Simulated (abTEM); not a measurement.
# Atom columns of BiH₃ along [001]: a STEM simulation

BiH₃ (space group P6₃/mmc, No. 194), a = 3.828 Å and c = 6.300 Å. Multislice simulation (abTEM) with 200 keV electrons focused to a probe of 18 mrad half-angle, through 38 Å of crystal along [001], with the atoms at rest. The potential is that of free atoms plus the change by bonding from a PBE density from GPAW (a 550 eV cutoff and 7 × 7 × 4 k-points). The annular bright-field detector collects from 9 to 18 mrad. Columns that are equal by symmetry are averaged. Symbols in the lower left quarter mark the atom columns.

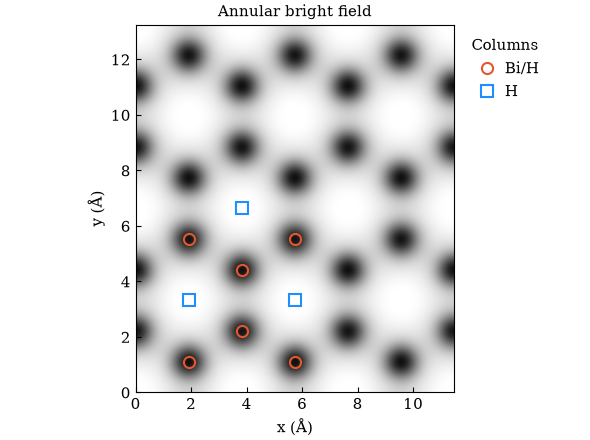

In the annular bright field atoms are dark: the Bi/H column lies about 52 % under the open gap. H hardly shows in this way. In the length of one repeat the Bi/H column holds three atoms and the H column two.

The run says nothing on whether this crystal structure is the stable one.

Cost of the run (abTEM, STEM image, BiH3): 6.7 s of wall time on 1 thread of Arm Neoverse V2, shared host.
